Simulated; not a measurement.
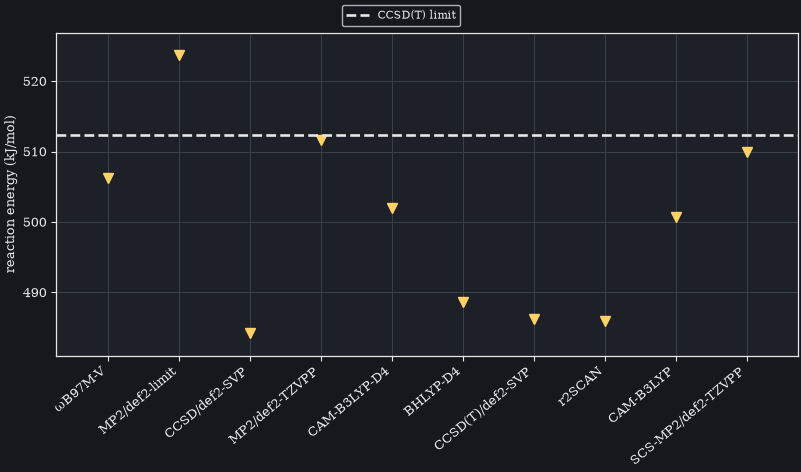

Electronic reaction energy of SiNH₃ClF (N[SiH](F)Cl) → H ([H]) [doublet] + SiNH₂ClF ([NH][SiH](F)Cl) [doublet] (SMILES in brackets) at several levels (functionals in def2-TZVPP unless a basis is named), isolated molecules at PBE0-D4 triple-zeta geometries, minima by their frequencies, no zero-point or thermal terms. The line is frozen-core CCSD(T) at the basis limit (MP2 extrapolated from triple and quadruple zeta, plus CCSD(T) less MP2 in a smaller set). No dispersion term is added to r2SCAN and CAM-B3LYP. The distance of CCSD/def2-SVP, MP2/def2-TZVPP, CCSD(T)/def2-SVP and SCS-MP2/def2-TZVPP to the limit includes basis error. The limit lies 12.0 kJ/mol from CCSD(T)/def2-TZVPP, so the line itself is uncertain by a part of that.

Which level comes closest to the line (CCSD(T) limit), and which misses most?

Closest MP2/def2-TZVPP (511.7 kJ/mol), against 512.4 kJ/mol; farthest CCSD/def2-SVP (484.2 kJ/mol).

What range do the values span, the line included?

From 484.2 kJ/mol (CCSD/def2-SVP) to 523.7 kJ/mol (MP2/def2-limit).
